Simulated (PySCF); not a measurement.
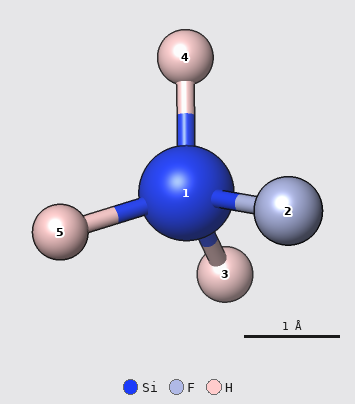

Fig. 1: The starting structure (ball-and-stick view, seen at a tilt; atoms are numbered from 1 in the order of the input).

## SiH$_{3}$F: geometry relaxation

SiH$_{3}$F, computed with RKS PBE0-D4/def2-TZVP, density fitting (PySCF 2.14.0).

## Input file
```python
import json, numpy as np
from pyscf import gto, scf, dft, mp, cc
EV, BOHR = 27.211386245988, 0.529177210903
mol = gto.M(atom="""
Si -0.569489 -1.019805 0.146151
F 0.942258 -0.634089 0.506620
H -0.543678 -2.126536 -0.839104
H -1.229919 0.176070 -0.426503
H -1.249605 -1.446794 1.391446
""", basis="def2-tzvp", charge=0, spin=0, max_memory=7225, verbose=0)
def mean_field(mol, dm=None):
    mf = dft.RKS(mol, xc="pbe0").density_fit()
    mf.conv_tol = 1e-9; mf.grids.level = 4
    mf.kernel(dm0=dm)
    if not mf.converged: mf = mf.newton().run(mf.mo_coeff, mf.mo_occ)
    assert mf.converged
    return mf
def d4(mol):
    from pyscf.dispersion.dftd4 import DFTD4Dispersion
    real = gto.M(atom=[(mol.atom_pure_symbol(i), mol.atom_coord(i)) for i in range(5)], unit='B', charge=mol.charge, spin=None, basis='def2-svp', verbose=0)
    r = DFTD4Dispersion(real, xc="pbe0", atm=True).get_dispersion(grad=True); return r["energy"], r["gradient"]
def energy_and_gradient(mol, dm=None):
    mf = mean_field(mol, dm); e, g = d4(mol)
    return mf, (mf.e_tot + e) * EV, (mf.nuc_grad_method().kernel()[:5] + g) * EV / BOHR
out = {}
# rational-function steps on a BFGS-updated Hessian; the first Hessian (eV/A^2) comes from GFN2-xTB
H = np.load("h0.npy"); x = mol.atom_coords(unit="A").ravel(); dm = old = None; trust = 0.2; steps = []
for it in range(90):
    mol.set_geom_(x.reshape(-1, 3), unit="A"); mf, e, g = energy_and_gradient(mol, dm); g = g.ravel(); dm = mf.make_rdm1()
    print(f"relax step {it + 1}: E = {e:.6f} eV, largest force component {abs(g).max():.4f} eV/A", flush=True); steps.append([e, x.reshape(-1, 3).tolist(), (-g).reshape(-1, 3).tolist()])
    if abs(g).max() < 0.008: out['converged'] = True; break
    if old is not None:
        s, z = x - old[0], g - old[1]
        if s @ z > 1e-8: H = H + np.outer(z, z) / (s @ z) - np.outer(H @ s, H @ s) / (s @ H @ s)
        trust = max(0.03, trust / 2) if e > old[2] + 1e-4 else min(0.35, trust * 1.3)
    w, V = np.linalg.eigh(H); w = np.maximum(abs(w), 0.08); f = V.T @ g; M = np.diag(np.append(w, 0.0)); M[-1, :-1] = M[:-1, -1] = f
    dx = V @ (-f / (w - np.linalg.eigvalsh(M)[0])); big = np.linalg.norm(dx.reshape(-1, 3), axis=1).max(); dx *= min(1, trust / big)
    old = (x, g, e); x = x + dx
out.update(energy=e, forces=steps[-1][2], positions=steps[-1][1], steps=steps)
out['s2'] = mf.spin_square()[0]; out['nelec'] = mol.nelec
print(f"Total energy {out['energy']:.6f} eV, <S^2> {out['s2']:.4f}")
json.dump(out, open("out.json", "w"), default=float)
```

Machine: 4 threads of INTEL XEON PLATINUM @ 2.10GHz, 23 GiB of memory available, shared host.

Command:
```bash
OMP_NUM_THREADS=4 python run.py
```

## The program's output
```
relax step 1: E = -10640.189384 eV, largest force component 0.0563 eV/A
relax step 2: E = -10640.189428 eV, largest force component 0.0106 eV/A
relax step 3: E = -10640.189430 eV, largest force component 0.0081 eV/A
relax step 4: E = -10640.189430 eV, largest force component 0.0013 eV/A
```

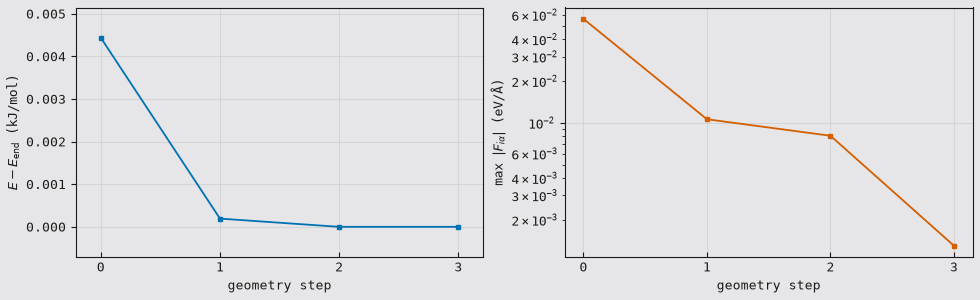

Fig. 2: Progress of the relaxation, step by step (the first geometry is step 0 here and step 1 in the log). No atom moves by more than 0.005 Å after the best rigid fit. After 3 geometry steps the energy has fallen by next to nothing (0.0 kJ/mol). Largest force component: 0.056 eV/Å at the start, 0.0013 eV/Å at the end.

```
Total energy -10640.189430 eV, <S^2> 0.0000
```

## Trajectory as extended XYZ (Å, eV, eV/Å), 4 frames, from step=1 to step=4
```
5
Properties=species:S:1:pos:R:3:forces:R:3 step=1 energy=-10640.18938
Si   -0.5695   -1.0198    0.1462    0.0563  -0.0017   0.0157
F     0.9423   -0.6341    0.5066   -0.0422  -0.0098  -0.0089
H    -0.5437   -2.1265   -0.8391   -0.0053   0.0055  -0.0003
H    -1.2299    0.1761   -0.4265   -0.0073   0.0032  -0.0047
H    -1.2496   -1.4468    1.3914   -0.0039   0.0018  -0.0015
5
Properties=species:S:1:pos:R:3:forces:R:3 step=2 energy=-10640.18943
Si   -0.5735   -1.0224    0.1474   -0.0106   0.0025  -0.0029
F     0.9360   -0.6384    0.5120    0.0035  -0.0001   0.0006
H    -0.5488   -2.1270   -0.8399    0.0020  -0.0014   0.0008
H    -1.2334    0.1738   -0.4269    0.0022  -0.0008   0.0013
H    -1.2590   -1.4489    1.3899    0.0006  -0.0011   0.0003
5
Properties=species:S:1:pos:R:3:forces:R:3 step=3 energy=-10640.18943
Si   -0.5789   -1.0241    0.1475   -0.0081  -0.0007  -0.0023
F     0.9303   -0.6418    0.5148    0.0057   0.0016   0.0019
H    -0.5526   -2.1284   -0.8401   -0.0003  -0.0009  -0.0002
H    -1.2365    0.1730   -0.4271    0.0005  -0.0006   0.0006
H    -1.2666   -1.4511    1.3886   -0.0002  -0.0002  -0.0001
5
Properties=species:S:1:pos:R:3:forces:R:3 step=4 energy=-10640.18943
Si   -0.5851   -1.0261    0.1472    0.0011  -0.0010   0.0011
F     0.9239   -0.6447    0.5174    0.0000   0.0000   0.0002
H    -0.5575   -2.1301   -0.8408   -0.0011   0.0002  -0.0005
H    -1.2407    0.1719   -0.4276   -0.0013  -0.0001  -0.0005
H    -1.2749   -1.4535    1.3871   -0.0012   0.0002  -0.0005
```

## Key numbers

- outcome: converged
- total energy: −10640.1894 eV
- largest force (length of the vector) at the end: 0.002 eV/Å
- wall time: 7.8 s (CPU time 24 s)
- peak memory: 0.84 GiB

Hardware used: 4 threads of Intel Xeon Platinum 8581C. The machine was shared with other jobs.
